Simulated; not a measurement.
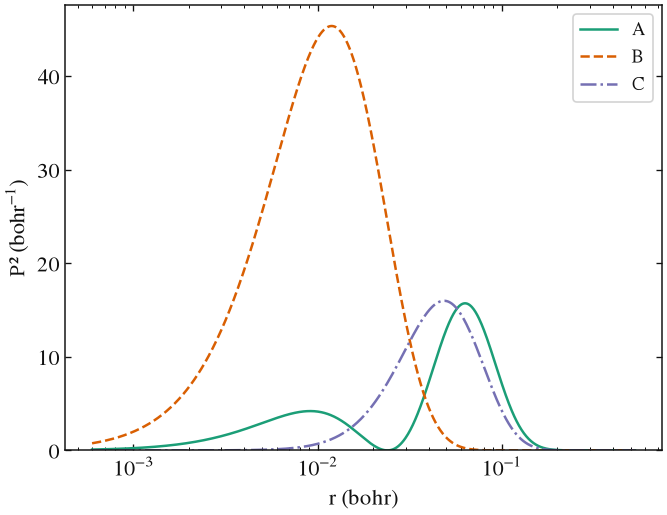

The Po⁷⁹⁺ ion in the configuration 1s1 2s2 2p2. Method: non-relativistic Kohn-Sham, TPSS, spin-unpolarised, spherical densities, point nucleus; computed with the in-house radial solver.

The plot shows the radial probability densities P² of 2s, 2p and 1s.

Question: Which curve belongs to which orbital?

Answer: A is 2s; B is 1s; C is 2p. 1s: outer maximum at 0.0119 bohr, ⟨r⟩ = 0.0179 bohr, 0 nodes, eigenvalue −93.36 keV; 2p: outer maximum at 0.0485 bohr, ⟨r⟩ = 0.0609 bohr, 0 nodes, eigenvalue −22.22 keV; 2s: outer maximum at 0.0631 bohr, ⟨r⟩ = 0.0727 bohr, 1 node, eigenvalue −22.42 keV.

Cost: the run behind this took 0.03 s of wall time on one thread (processor not recorded).
